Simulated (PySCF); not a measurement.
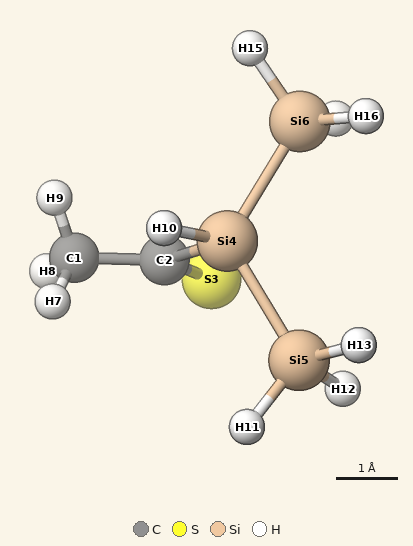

The structure (ball-and-stick view, seen at a tilt; atoms are numbered from 1 in the order of the input). Bond lengths as drawn: C–C 1.49 Å, C–H 1.09 Å, C–S 1.63 Å, C–Si 1.90 Å, H–Si 1.46 to 1.48 Å and Si–Si 2.33 Å.

**NMR shielding calculation, with input and output: C2H10SSi3**

The run: NMR shielding calculation of C2H10SSi3, SMILES CC(=S)[SiH]([SiH3])[SiH3]. Method and program: GIAO LDA/pcSseg-0 NMR shielding, non-relativistic, gas phase (PySCF 2.14.0).

The geometry comes from this level: GFN2-xTB. It belongs to a series of runs on one base structure; here: LDA/pcSseg-0; conv 1e-11. Figures and captions count atoms from 1; the log counts them from 0 in places.

## Log
```
final grid: 123664 points
cycle   1  E = -1341.6156005951  dE =  4.415e-02  |g| = 3.514e-01  |ddm| = 4.124e+00
cycle   2  E = -1341.5346757567  dE =  8.092e-02  |g| = 5.994e-01  |ddm| = 1.642e+00
cycle   3  E = -1341.6282701717  dE = -9.359e-02  |g| = 2.759e-01  |ddm| = 1.281e+00
cycle   4  E = -1341.6507440288  dE = -2.247e-02  |g| = 4.990e-02  |ddm| = 4.337e-01
cycle   5  E = -1341.6514715063  dE = -7.275e-04  |g| = 5.378e-03  |ddm| = 8.616e-02
cycle   6  E = -1341.6514812190  dE = -9.713e-06  |g| = 2.114e-03  |ddm| = 1.638e-02
cycle   7  E = -1341.6514828030  dE = -1.584e-06  |g| = 3.684e-04  |ddm| = 4.856e-03
cycle   8  E = -1341.6514828616  dE = -5.862e-08  |g| = 8.178e-05  |ddm| = 9.696e-04
cycle   9  E = -1341.6514828645  dE = -2.864e-09  |g| = 2.437e-05  |ddm| = 2.499e-04
cycle  10  E = -1341.6514828646  dE = -1.678e-10  |g| = 5.616e-06  |ddm| = 4.585e-05
cycle  11  E = -1341.6514828647  dE = -1.478e-11  |g| = 2.213e-06  |ddm| = 1.515e-05
cycle  12  E = -1341.6514828647  dE =  3.638e-12  |g| = 3.693e-07  |ddm| = 5.333e-06
converged SCF energy = -1341.6514828647

GIAO shielding tensors (ppm)
atom      isotropic    diamagn.    paramagn.     s11        s22        s33       span
  0 C      129.818     249.292    -119.474     90.527    116.939    181.987     91.460
  1 C     -141.312     266.996    -408.308   -337.145   -246.421    159.628    496.772
  2 S    -1070.117    1056.030   -2126.147  -3191.248   -639.380    620.277   3811.524
  3 Si     435.894     882.551    -446.658    388.956    394.274    524.451    135.496
  4 Si     471.363     880.707    -409.343    424.554    468.365    521.171     96.617
  5 Si     472.282     880.694    -408.412    421.389    473.051    522.406    101.017
  6 H       28.634      29.585      -0.951     25.375     28.617     31.910      6.535
  7 H       29.182      31.370      -2.188     26.524     27.239     33.783      7.258
  8 H       28.697      29.536      -0.839     25.432     28.690     31.970      6.538
  9 H       26.799      30.599      -3.799     22.724     25.869     31.805      9.081
 10 H       29.172      28.948       0.224     25.158     27.352     35.006      9.848
 11 H       29.464      28.702       0.762     25.540     27.954     34.900      9.360
 12 H       29.407      28.859       0.548     25.567     27.067     35.588     10.022
 13 H       29.515      28.738       0.777     25.600     28.014     34.931      9.331
 14 H       29.107      28.936       0.171     25.070     27.252     34.998      9.927
 15 H       29.374      28.856       0.518     25.492     27.170     35.459      9.966
```

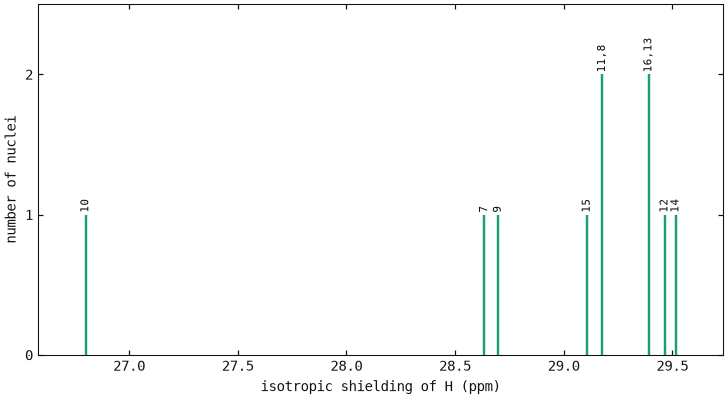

Isotropic shieldings of the hydrogen nuclei in this fixed geometry, labelled by atom number; shielding grows to the right, so chemical shift grows to the left. The least shielded is H10 (26.8 ppm), the most shielded H14 (29.5 ppm).

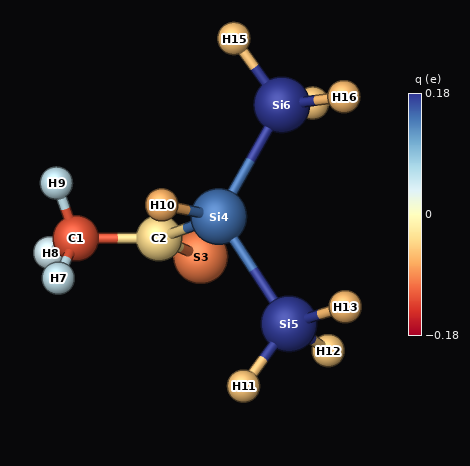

Hirshfeld charges, as the colour of each atom (ball-and-stick view, seen at a tilt; atoms are numbered from 1 in the order of the input). By element: C −0.12 to −0.04, S −0.10, Si +0.14 to +0.18 and H −0.07 to +0.06 e.

The run was set up as follows.

## The input
```
{"job": {"kind": "nmr", "xc": "LDA", "basis": "pcSseg-0", "pop": true, "scf": {"conv": 1e-11}}, "charge": 0, "multiplicity": 1}
C      2.065181    -1.497189    -0.174906
C      0.858041    -0.927519     0.477212
S      0.416570    -1.405162     1.977011
Si    -0.202393     0.369492    -0.418875
Si    -2.306964    -0.580784    -0.714824
Si    -0.030269     2.346221     0.799580
H      1.785110    -1.952541    -1.125376
H      2.550793    -2.240070     0.455131
H      2.770790    -0.696024    -0.398928
H      0.492889     0.507114    -1.721500
H     -2.312761    -1.664737    -1.701828
H     -2.840967    -1.120809     0.533181
H     -3.234000     0.446575    -1.198298
H     -0.147492     2.117829     2.237771
H      1.234127     3.051735     0.569033
H     -1.106253     3.254812     0.394203
```

The first line tells a small driver script what to run in PySCF; the rest is the geometry in Å.

Run as:
```bash
OMP_NUM_THREADS=1 python <driver script> task.json out
```

## Summary

- outcome: converged
- total energy: −1341.651483 hartree
- HOMO: −5.12 eV
- LUMO: −3.38 eV
- dipole moment: 2.13 D
- isotropic shielding, C: −141.3 to 129.8 ppm
- isotropic shielding, S: −1070.1 ppm
- isotropic shielding, Si: 435.9 to 472.3 ppm
- isotropic shielding, H: 26.8 to 29.5 ppm
- hardware: 1 CPU thread, shared host
- wall time: 10 s
- peak memory: 0.5 GiB

## Remarks

Settings noted for this run: LDA/pcSseg-0; conv 1e-11.

Hardware used: one thread of Intel Xeon Platinum 8488C. The machine was shared with other jobs.
